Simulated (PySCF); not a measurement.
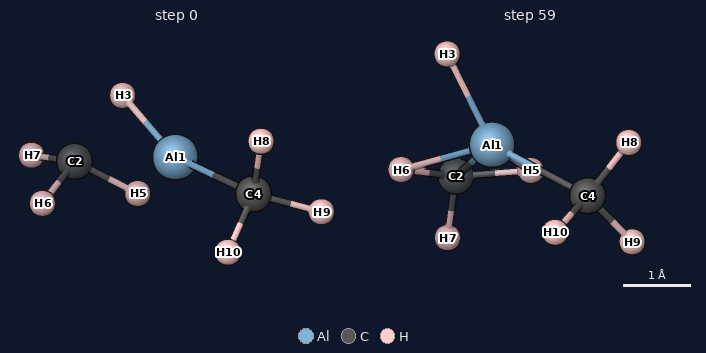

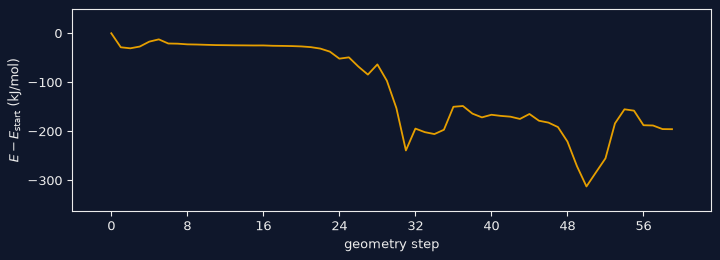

First and last geometry of a relaxation of C2H7Al (coarse preliminary run), with the history of the run. A ball-and-stick model, seen from a free direction.

The reaction that was planned forms C2–H3 and breaks Al1–C2, Al1–H3 (atoms numbered from 1 in input order).

Theory: PySCF 2.14.0, RKS PBE0-D4/def2-SVP, partitioned rational-function steps on a Bofill-updated Hessian. 

Question: Read the history and describe the run.

Answer: The relaxation stopped without meeting its thresholds, so the last structure isn't shown to be converged. H7 moves most after the best rigid fit: 1.61 Å. By element the largest moves are H 1.61 Å, C 0.64 Å, Al 0.58 Å. Among the contacts that change: Al1–H6 2.503 → 1.840 Å, Al1–H5 2.508 → 1.857 Å, Al1–C2 2.589 → 2.059 Å, Al1–C4 2.031 → 1.940 Å. New bonds form, among them: Al1–C2 (2.59 → 2.06 Å), Al1–H5 (2.51 → 1.86 Å), Al1–H6 (2.50 → 1.84 Å). Bond angles that change, for instance: H3–Al1–C4 159.1° → 119.2°, H5–C2–H6 107.6° → 126.2°, Al1–C4–H10 113.1° → 106.3°. Among other motions, groups turn about Al1–C4 by about 55°. The energy falls by 195.6 kJ/mol in 59 geometry steps. Cost: 2.7 min on 4 threads of AMD EPYC 9R45 96-Core, on a shared host.

```tsv
step	E − E(0), kJ/mol
0	0.00
1	-28.58
2	-30.68
3	-27.08
4	-17.06
5	-12.45
6	-20.88
7	-21.26
8	-22.61
9	-22.98
10	-23.57
13	-24.58
15	-24.90
18	-25.78
20	-26.84
23	-37.46
25	-49.10
28	-63.50
31	-238.97
33	-201.69
36	-149.92
38	-163.85
41	-168.52
44	-164.61
46	-182.18
49	-271.00
51	-283.54
54	-155.07
56	-187.54
59	-195.60
```
